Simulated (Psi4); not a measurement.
## Energy and gradient calculation of SiCl3F

- system: SiCl3F
- method: M06-2X/cc-pVDZ, RKS (Psi4 1.11)

The run did not end well. The geometry comes from this level: PBE0-D4/def2-TZVP.

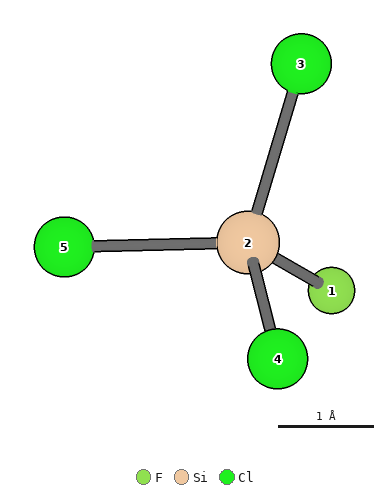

Fig. 1: The structure as given in the input (ball-and-stick view, seen at a tilt; atoms are numbered from 1 in the order of the input). Bond lengths as drawn: Cl–Si 2.01 Å and F–Si 1.57 Å.

**Input file (cl3fsi.inp)**
```
memory 2.2 GB

molecule {
  0 1
  F      1.63468869    -1.73244422     1.98453368
  Si     0.06544122    -0.06933405     0.07944409
  Cl    -3.03580722     1.21031289     1.87806651
  Cl    -0.91203852    -2.24471118    -2.88744483
  Cl     2.24769694     2.83617656    -1.05458056
  units bohr
  symmetry c1
  no_reorient
  no_com
}

set {
  basis                cc-pVDZ
  puream               true
  e_convergence        1e-09
  d_convergence        1e-08
  scf_type             pk
  dft_radial_points    99
  dft_spherical_points 590
}

energy_value, wavefunction = gradient("m06-2x", return_wfn=True)
oeprop(wavefunction, "WIBERG_LOWDIN_INDICES", "DIPOLE", "LOWDIN_CHARGES")
```

Launch command:
```bash
psi4 -n 1 cl3fsi.inp cl3fsi.out
```

**Log**
```
Psi4 1.11 release

gradient() will perform analytic gradient computation.

   => Loading Basis Set <=

    Name: CC-PVDZ
    Role: ORBITAL
    Keyword: BASIS

         ---------------------------------------------------------
                                   SCF
                              RKS Reference
                        1 Threads,   2098 MiB Core
         ---------------------------------------------------------

  ==> Geometry <==

    Molecular point group: c1
    Full point group: C1

    Geometry (in Bohr), charge = 0, multiplicity = 1:

       Center              X                  Y                   Z               Mass
    ------------   -----------------  -----------------  -----------------  -----------------
         F            1.634688690000    -1.732444220000     1.984533680000    18.998403162730
         SI           0.065441220000    -0.069334050000     0.079444090000    27.976926534650
         CL          -3.035807220000     1.210312890000     1.878066510000    34.968852682000
         CL          -0.912038520000    -2.244711180000    -2.887444830000    34.968852682000
         CL           2.247696940000     2.836176560000    -1.054580560000    34.968852682000

  Running in c1 symmetry.

  Rotational constants: A =      0.06088  B =      0.06087  C =      0.04396 [cm^-1]
  Rotational constants: A =   1825.03619  B =   1824.97606  C =   1317.97386 [MHz]
  Nuclear repulsion =  451.587219256816525

  Charge       = 0
  Multiplicity = 1
  Electrons    = 74
  Nalpha       = 37
  Nbeta        = 37

  ==> Algorithm <==

  SCF Algorithm Type is PK.
  DIIS enabled.
  MOM disabled.
  Fractional occupation disabled.
  Guess Type is SAD.
  Energy threshold   = 1.00e-09
  Density threshold  = 1.00e-08
  Integral threshold = 1.00e-12

  ==> Primary Basis <==

  Basis Set: CC-PVDZ
    Blend: CC-PVDZ
    Number of shells: 38
    Number of basis functions: 86
    Number of Cartesian functions: 91
    Spherical Harmonics?: true
    Max angular momentum: 2

  ==> DFT Potential <==

   => LibXC <=

    Version 7.1.2

   => Composite Functional: M06-2X <=

    Deriv               =              1
    GGA                 =           TRUE
    Meta                =           TRUE

    Exchange Hybrid     =           TRUE
    MP2 Hybrid          =          FALSE

   => Exchange Functionals <=

    1.0000   XC_HYB_MGGA_X_M06_2X

   => Exact (HF) Exchange <=

    0.5400               HF

   => Correlation Functionals <=

    1.0000   XC_MGGA_C_M06_2X

   => LibXC Density Thresholds  <==

    XC_MGGA_C_M06_2X:  1.00E-12
    XC_HYB_MGGA_X_M06_2X:  1.00E-15

   => Molecular Quadrature <=

    Radial Scheme          =       TREUTLER
    Pruning Scheme         =           NONE
    Nuclear Scheme         =       TREUTLER

    Blocking Scheme        =         OCTREE
    BS radius alpha        =              1
    Pruning alpha          =              1
    Radial Points          =             99
    Spherical Points       =            590
    Total Points           =         271403
    Total Blocks           =           2062
    Max Points             =            256
    Max Functions          =             86
    Weights Tolerance      =       1.00E-15

  ==> Integral Setup <==

  Using in-core PK algorithm.
   Calculation information:
      Number of atoms:                   5
      Number of AO shells:              38
      Number of primitives:            222
      Number of atomic orbitals:        91
      Number of basis functions:        86

      Integral cutoff                 1.00e-12
      Number of threads:                 1

  Performing in-core PK
  Using 13998822 doubles for integral storage.
  We computed 256890 shell quartets total.
  Whereas there are 274911 unique shell quartets.

  ==> DiskJK: Disk-Based J/K Matrices <==

    J tasked:                  Yes
    K tasked:                  Yes
    wK tasked:                  No
    Memory [MiB]:              417
    Schwarz Cutoff:          1E-12

  Cached 50.0% of DFT collocation blocks in 0.696 [GiB].

  Minimum eigenvalue in the overlap matrix is 1.3896426292E-02.
  Reciprocal condition number of the overlap matrix is 4.1676875833E-03.
    Using symmetric orthogonalization.

  ==> Pre-Iterations <==

  SCF Guess: Superposition of Atomic Densities via on-the-fly atomic UHF (no occupation information).

   -------------------------
    Irrep   Nso     Nmo
   -------------------------
     A         86      86
   -------------------------
    Total      86      86
   -------------------------

  ==> Iterations <==

                        Total Energy        Delta E     RMS |[F,P]|

   @RKS iter SAD: -1770.03872373658487   -1.77004e+03   0.00000e+00
   @RKS iter   1: -1769.99759446988969    4.11293e-02   4.17583e-03 ADIIS/DIIS
```

**What the run reported**

```tsv
quantity	value
outcome	stopped at the time limit
hardware	1 thread of Intel Xeon @ 2.50GHz (Skylake/Cascade Lake), 189 GiB of memory available, shared host
wall time	1.8 min
peak memory	1.1 GiB
```

**What went wrong**

The run was cut off by its time limit, so the output is incomplete.
